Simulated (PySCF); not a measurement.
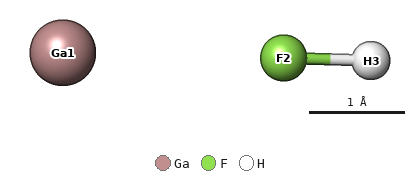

**Figure 1.** The input geometry (ball-and-stick view, seen at a tilt; atoms are numbered from 1 in the order of the input). Sticks mark near contacts.

# Geometry relaxation of GaHF (charge +1)

The run: geometry relaxation of GaHF, charge +1, SMILES [Ga+].F. Method and program: PBE0-D3(BJ)/def2-TZVPD geometry optimisation, gas phase (PySCF 2.14.0).

**The input**
```
{"job": {"xc": "PBE0", "basis": "def2-TZVPD", "d3": "d3bj", "grid": 3, "kind": "geom", "shake": 0.01}, "charge": 1, "multiplicity": 1, "parts": [{"atoms": "0-0", "charge": 1, "multiplicity": 1}, {"atoms": "1-2", "charge": 0, "multiplicity": 1}]}
Ga     0.104823     0.022573    -0.085540
F      0.124461     2.440342    -0.091655
H      0.128231     3.395446    -0.098184
```

The first line tells a small driver script what to run in PySCF; the rest is the geometry in Å.

Run as:
```bash
OMP_NUM_THREADS=1 python <driver script> task.json out
```

**Output**
```
step   0  E = -2024.74929365  max force = 0.023262
step   1  E = -2024.74982822  max force = 0.005725
step   2  E = -2024.74985690  max force = 0.000814
step   3  E = -2024.74986433  max force = 0.000659
step   4  E = -2024.74987720  max force = 0.000736
step   5  E = -2024.74987772  max force = 0.000195
optimisation converged
```

**Trajectory as extended XYZ (Å, eV, eV/Å), 6 frames, from step=0 to step=5**
```
3
Properties=species:S:1:pos:R:3:forces:R:3 step=0 energy=-55096.23462
Ga    0.1048    0.0226   -0.0855    0.0008   0.0873  -0.0002
F     0.1245    2.4403   -0.0917    0.0039   1.1089  -0.0079
H     0.1282    3.3954   -0.0982   -0.0047  -1.1962   0.0082
3
Properties=species:S:1:pos:R:3:forces:R:3 step=1 energy=-55096.24917
Ga    0.0134    0.0484   -0.1317    0.0009   0.0448   0.0001
F     0.0847    2.4513   -0.1118   -0.0477  -0.2944  -0.0215
H     0.2594    3.3587   -0.0320    0.0468   0.2496   0.0213
3
Properties=species:S:1:pos:R:3:forces:R:3 step=2 energy=-55096.24995
Ga    0.0135    0.0499   -0.1316    0.0009   0.0419   0.0001
F     0.0844    2.4482   -0.1119    0.0008  -0.0390   0.0007
H     0.2596    3.3602   -0.0319   -0.0017  -0.0029  -0.0008
3
Properties=species:S:1:pos:R:3:forces:R:3 step=3 energy=-55096.25015
Ga    0.0137    0.0535   -0.1315    0.0006   0.0339   0.0001
F     0.0845    2.4461   -0.1118    0.0066  -0.0016   0.0033
H     0.2593    3.3588   -0.0320   -0.0073  -0.0322  -0.0034
3
Properties=species:S:1:pos:R:3:forces:R:3 step=4 energy=-55096.25050
Ga    0.0144    0.0664   -0.1313   -0.0003   0.0026  -0.0002
F     0.0849    2.4392   -0.1115    0.0086   0.0353   0.0040
H     0.2581    3.3528   -0.0325   -0.0083  -0.0379  -0.0038
3
Properties=species:S:1:pos:R:3:forces:R:3 step=5 energy=-55096.25052
Ga    0.0145    0.0673   -0.1313   -0.0004   0.0000  -0.0002
F     0.0851    2.4389   -0.1114    0.0034   0.0100   0.0016
H     0.2579    3.3521   -0.0326   -0.0030  -0.0100  -0.0014
```

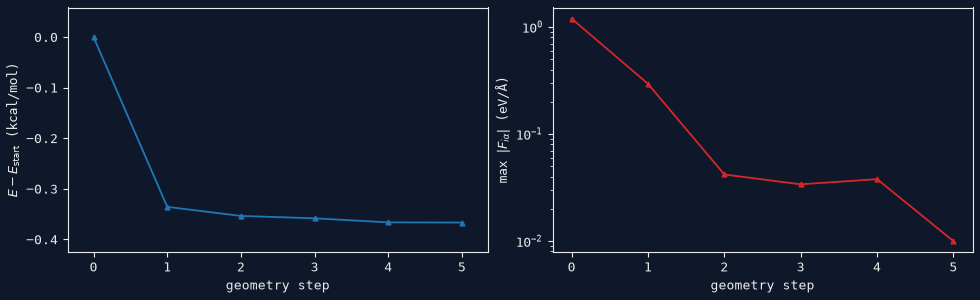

**Figure 2.** Progress of the relaxation, step by step (steps are counted from 0).

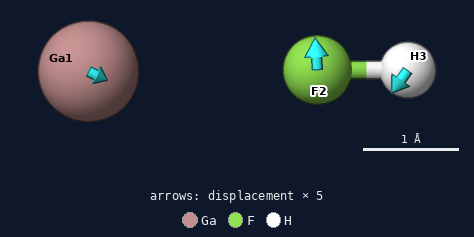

**Figure 3.** The starting structure with the displacements as teal arrows, magnified 5 times (ball-and-stick view, seen on its broad side). The two geometries are laid on each other by the best rigid fit. The energy falls by 0.37 kcal/mol in 5 geometry steps. Largest force component: 1.2 eV/Å at the start, 0.01 eV/Å at the end. F2 moves most after the best rigid fit: 0.071 Å. By element the largest moves are F 0.071 Å, H 0.062 Å, Ga 0.046 Å. Among the contacts that change: F2–H3 0.955 → 0.933 Å. (Atoms are counted from 1 in the order of the input.)

**Summary**

| quantity | value |
| --- | --- |
| outcome | converged |
| total energy | −2024.749878 hartree |
| point group | Cs |
| hardware | 1 CPU thread, shared host |
| wall time | 22 s |
| peak memory | 0.42 GiB |

Hardware used: one thread of Arm Neoverse N1. The machine was shared with other jobs.
